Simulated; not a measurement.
# Geometry relaxation, with input and output: ThH2

System: ThH2 (I4/mmm, 3 atoms in the cell).
Method: DFT PBE, scalar-relativistic, plane waves, PAW, no spin polarisation.

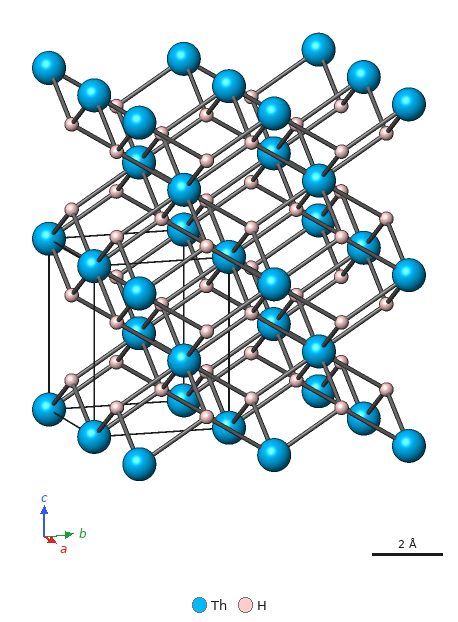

*The input geometry (ball-and-stick view of the cell 2 times as large as that of the calculation, set on its symmetry axes, repeated 2 × 2 × 2, seen slightly off an axis).*

Results in brief

- outcome: converged
- space group (tolerance 0.01 Å): I4/mmm (139)
- electrons treated: 14
- free energy: −13266.8422 eV
- Fermi energy: 12.485 eV
- gap on the k-point mesh: none (metallic)
- pressure: −3.32 GPa
- final volume: 42.28 Å³
- largest force (length of the vector) at the end: under 0.001 eV/Å
- final cell: a = 3.838 Å, b = 3.838 Å, c = 3.838 Å, α = 115.43°, β = 115.43°, γ = 98.12°
- hardware: 4 threads of Arm Neoverse V1, 24 GiB of memory available, shared host
- wall time: 1.4 s (CPU time 4.5 s)
- peak memory: 0.35 GiB

Remarks

Spin–orbit coupling is left out, which matters for Th.

The input
```yaml
crystal:
  lattice:
    - [-2.0500008082, 2.0500008082, 2.5150009914]
    - [2.0500008082, -2.0500008082, 2.5150009914]
    - [2.0500008082, 2.0500008082, -2.5150009914]
  atoms:
    - { symbol: Th, position: [0.0, 0.0, 0.0] }
    - { symbol: H, position: [0.75, 0.25, 0.5] }
    - { symbol: H, position: [0.25, 0.75, 0.5] }
basis:
  ecutwfc: 420
  ecutrho_ratio: 4
kpoints:
  mp_grid: { grid: [8, 8, 8] }
hamiltonian:
  xc: pbe
scf:
  occupations: { method: gaussian, width: 0.05 }
output:
  forces: true
  stress: true
  eigenvalues: true
relax:
  f_tol: 0.015
  max_steps: 40
  cell: { stress_tol: 0.15, fix: [volume] }
```

Launch command:
```bash
dft run input.yaml --threads 4 --pin off --max-ram 6144MiB --backend cpu --events-out ev --progress --plain --runs-dir out
```

Log
```
Engine: dft, aarch64-unknown-linux-gnu
Pseudopotentials: kind: paw
Pseudopotential: Th, paw, valence charge 12, recommended cutoff 420 eV (normal), Th.paw
Pseudopotential: H, paw, valence charge 1, recommended cutoff 420 eV (normal), H.paw
Functional definition: PBE
  parameter kappa = 0.804
  parameter beta = 0.06672455060314922
  exchange = pbe_x(kappa = kappa, mu = beta*pi^2/3)
  correlation = pbe_c(beta = beta)
Crystal: 3 atoms, lattice volume = 42.277 Å³
Basis set: ecut = 420 eV, 845 PW (Γ), exchange–correlation on 54×54×54 points (8 copies of the dense FFT grid, shifted against one another)
Bands: 11, of which v1, the nominal top of the filled ones, is band 7 counted from 1 (6 counted from 0)
Symmetry: 16 space group operations
Space group: I4/mmm (ITA 139), of the structure as read, at distance tolerance 3.5e-5 Å
k-points: 59 of 512
Non-local potential: Th, projectors of the file, l = 0: 3, l = 1: 2, l = 2: 2, l = 3: 3
Non-local potential: H, projectors of the file, l = 0: 2, l = 1: 1
PAW form: soft (Blöchl's): semilocal exchange-correlation on the pseudo side does not see the compensation charge
PAW one-centre angular grid: Th, 590 points (default); XC on 64 Gauss nodes
PAW one-centre angular grid: H, 110 points (default); XC on 64 Gauss nodes
Initial density: superposition of atomic densities (neutral atoms: chi_scale 0, normalization atom), corrected by the library's trained network
Initial wavefunctions: pseudopotential atomic-orbital guess
Functional: x = pbe(κ = 0.804, μ = 0.2195149727645171), c = pbe(β = 0.06672455060314922)
SCF iter   1: F=—  HF=-13266.840911 eV  |F-HF|=—  |Δ(HF+E_count)|=         —  Δρ=3.20e-3  dr2=1.87e-3  ethr=1.77e-3  ⟨swp⟩=4.0  Hψ=3155  notcnv=0
preconditioner: auto → Kerker (q_TF=auto, 2.269 Å⁻¹)  [metal: Δε(μ)=0.037 eV  Ē_g=12.030 eV  σ=0.050 eV  W_gap=0.40  n_scr=12 (ndim 8)  ℏωp=19.8 eV  f_vac=0.000  D(μ)=1.52/eV (n_scr^D=14)]
SCF iter   2: F=—  HF=-13266.841960 eV  |F-HF|=—  |Δ(HF+E_count)|=   1.05e-3  Δρ=1.84e-3  dr2=6.95e-4  ethr=1.33e-5  ⟨swp⟩=2.8  Hψ=1554  notcnv=0
SCF iter   3: F=—  HF=-13266.842237 eV  |F-HF|=—  |Δ(HF+E_count)|=   2.78e-4  Δρ=2.21e-4  dr2=3.01e-5  ethr=4.96e-6  ⟨swp⟩=2.7  Hψ=981  notcnv=0
SCF iter   4: F=—  HF=-13266.842235 eV  |F-HF|=—  |Δ(HF+E_count)|=   2.50e-6  Δρ=6.08e-5  dr2=1.02e-6  ethr=2.15e-7  ⟨swp⟩=2.4  Hψ=819  notcnv=0
iter 5 did not close the SCF: its close was put off for the readings that it lacked (scf_convergence_deferred on its scf_iter line)
SCF iter   5: F=-13266.842235 eV  HF=-13266.842235 eV  |F-HF|=2.66e-8  |Δ(HF+E_count)|=   1.02e-7  Δρ=1.44e-5  dr2=5.51e-8  ethr=7.31e-9  ⟨swp⟩=2.4  Hψ=1070  notcnv=0
SCF iter   6: F=-13266.842235 eV  HF=-13266.842235 eV  |F-HF|=1.04e-10  |Δ(HF+E_count)|=   3.13e-8  Δρ=2.54e-6  dr2=2.67e-9  ethr=3.93e-10  ⟨swp⟩=2.7  Hψ=2375  notcnv=0
SCF 1 converged in 6 iterations: F = -13266.842235 eV  dr2 = 2.67e-9
  greatest PAW one-centre occupation: 0.978 electrons in one spin orbital (limit 2), on the Th atom at site 0 (counted from 0), in its partial waves of l = 0
relax step   1: F+E_penalty+E_count = -13266.84223491 eV  Δ(F+E_penalty+E_count) = +0.000e0 eV  max|allowed force component| = 6.099e-20 eV/Å  Δτ_max = 0.0000 Å  P = -3.324 GPa  Ω = 42.277 Å³  fix = [volume]  reactions: volume -3.324 GPa  (6 SCF iters, dr2 threshold 1.00e-7 eV, accepted)
Initial density: handed on by an earlier stage of this run
Initial wavefunctions: pseudopotential atomic-orbital guess (no wavefunctions were taken with the density)
iter 1 solved again at ethr=1.93e-8 eV; its pass at ethr=3.10e-3 eV (dr2=2.70e-6 eV) is discarded
SCF iter   1: F=—  HF=-13266.842235 eV  |F-HF|=—  |Δ(HF+E_count)|=         —  Δρ=2.48e-6  dr2=2.63e-9  ethr=1.93e-8  ⟨swp⟩=4.0  Hψ=5583  notcnv=0
preconditioner: auto → Kerker (q_TF=auto, 2.269 Å⁻¹)  [metal: Δε(μ)=0.037 eV  Ē_g=12.028 eV  σ=0.050 eV  W_gap=0.40  n_scr=12 (ndim 8)  ℏωp=19.8 eV  f_vac=0.000  D(μ)=1.53/eV (n_scr^D=14)]
SCF iter   2: F=—  HF=-13266.842235 eV  |F-HF|=—  |Δ(HF+E_count)|=   3.61e-8  Δρ=1.68e-6  dr2=1.20e-9  ethr=1.88e-11  ⟨swp⟩=2.7  Hψ=1169  notcnv=0
SCF iter   3: F=-13266.842235 eV  HF=-13266.842235 eV  |F-HF|=1.46e-11  |Δ(HF+E_count)|=  2.89e-10  Δρ=3.58e-7  dr2=4.27e-11  ethr=1.93e-12  ⟨swp⟩=3.8  Hψ=3121  notcnv=0
SCF 2 converged in 3 iterations: F = -13266.842235 eV  dr2 = 4.27e-11
relax step   2: F+E_penalty+E_count = -13266.84223491 eV  Δ(F+E_penalty+E_count) = -4.566e-10 eV  max|allowed force component| = 5.421e-20 eV/Å  Δτ_max = 0.0000 Å  P = -3.324 GPa  Ω = 42.277 Å³  fix = [volume]  reactions: volume -3.324 GPa  stress off target by 1.07e-1 GPa on what of the cell is left free  SCF on the basis re-selected at this cell (its energy is not comparable with the rows above)  (3 SCF iters)
basis re-selected at this cell: Δ(F+E_penalty+E_count) = -4.566e-10 eV, ΔP = +0.000 GPa vs the last step (what re-selecting the basis moved, of the pressure what is left beyond the Pulay correction that the steps carried, after the strain that the cell walked since its last selection, with what the two solves' SCF thresholds leave and, on support functions, any second-order correction that the steps lacked; it is no measure of the basis error at this ecutwfc). This SCF's stress stands 1.07e-1 GPa from its target on what of the cell is left free (relax.cell.stress_tol is 1.50e-1 GPa) and its largest allowed force component is 5.42e-20 eV/Å (relax.f_tol is 1.50e-2 eV/Å): within both
SCF converged after 3 iterations
Free energy (F): -13266.842235 eV
Harris-Foulkes:  -13266.842235 eV  (|F-HF|=1.46e-11)
Internal energy: -13266.840328 eV  (E = F + TS)
E sigma→0 (E₀):  -13266.841281 eV
Entropy (-TS):   -0.001907 eV (-0.636 meV/atom)
Fermi energy:    12.485042 eV
--- Per-component energies (eV) ---
  E_band       = -36.255842
  E_kinetic    = 250.894435
  E_local      = -393.744229  (includes V_loc(G=0)·N_el)
  E_nonlocal   = 159.799051
  E_hartree    = 97.158547
  E_xc         = -406.802679
  E_vxc        = -200.708018  (∫ρ·V_xc dr)
  E_paw        = -12048.797094  (= ΣΔE_a)
  E_vpaw       = -46.811722  (= ΣTr[D̂ρ^β])
  E_aug_tail   = -0.002433  (compensation charges beyond the density's cutoff)
  E_ewald      = -925.345926
  E_smearing   = -0.001907  (= −TS)
  E_closure    = 0.000000  (closes the sum)
  Σ components = -13266.842235   (vs F -13266.842235, Δ=0.00e0)
--- Forces (eV/Å), atoms counted from 1 ---
  atom   1  Th     0.00000000     0.00000000     0.00000000
  atom   2  H     -0.00000000     0.00000000     0.00000000
  atom   3  H      0.00000000    -0.00000000     0.00000000
  max |Σ_I F_I| component: 3.39e-21 eV/Å
--- Stress (GPa, compression-positive) ---
       -3.377030       0.000000       0.000000
        0.000000      -3.377030       0.000000
        0.000000       0.000000      -3.217251
  P = ⅓ Tr σ = -3.3238 GPa (-33.238 kbar)
--- Band table (eV; the first three rows and the last of 59) ---
  k-point 0: bands = ["-27.6674", "-5.0303", "-5.0303", "-4.9826", "4.4163", "8.7347", "12.4274", "12.4274", "13.3683", "13.4768", "13.4768"]
  k-point 1: bands = ["-27.6535", "-5.2614", "-5.0614", "-5.0527", "4.9727", "8.2819", "12.7440", "12.7803", "12.9515", "13.1896", "13.8359"]
  k-point 2: bands = ["-27.6198", "-5.7547", "-5.2165", "-5.1356", "6.3624", "7.5098", "11.4633", "13.2541", "13.3920", "13.7461", "14.1422"]
  k-point 58: bands = ["-27.5359", "-6.1809", "-5.6166", "-5.6166", "5.8417", "9.6207", "9.7141", "13.6796", "13.7248", "13.7248", "14.5740"]
--- Relaxed structure (1 steps of the walk, 1 accepted, 1 SCFs on fresh bases) ---
  F+E_penalty+E_count = -13266.84223491 eV   max|allowed force component| = 5.421e-20 eV/Å   (the final SCF, on the basis selected at the relaxed cell)
  cell:  # Å, volume = 42.2772 Å³
    - [-2.0500008082, 2.0500008082, 2.5150009914]
    - [2.0500008082, -2.0500008082, 2.5150009914]
    - [2.0500008082, 2.0500008082, -2.5150009914]
  atoms:
    - { symbol: Th, position: [0.0, 0.0, 0.0] }
    - { symbol: H, position: [0.75, 0.24999999999999997, 0.5] }
    - { symbol: H, position: [0.24999999999999997, 0.75, 0.5] }
```

Trajectory as extended XYZ (Å, eV, eV/Å), 2 frames, from step=1 to step=2
```
3
Lattice="-2.0500 2.0500 2.5150 2.0500 -2.0500 2.5150 2.0500 2.0500 -2.5150" Properties=species:S:1:pos:R:3:forces:R:3 step=1 energy=-13266.84224 pressure_GPa=-3.32
Th    0.0000    0.0000    0.0000    0.0000   0.0000   0.0000
H     0.0000    2.0500    1.2575    0.0000   0.0000   0.0000
H     2.0500    0.0000    1.2575    0.0000   0.0000   0.0000
3
Lattice="-2.0500 2.0500 2.5150 2.0500 -2.0500 2.5150 2.0500 2.0500 -2.5150" Properties=species:S:1:pos:R:3:forces:R:3 step=2 energy=-13266.84224 pressure_GPa=-3.32
Th    0.0000    0.0000    0.0000    0.0000   0.0000   0.0000
H     0.0000    2.0500    1.2575    0.0000   0.0000   0.0000
H     2.0500    0.0000    1.2575    0.0000   0.0000   0.0000
```

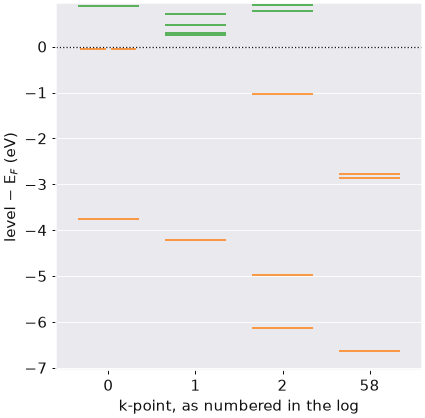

*Kohn–Sham levels near the Fermi level (dotted) at the few k-points that the log prints; levels within 0.02 eV of each other stand side by side.*

The system is metallic on the full mesh.
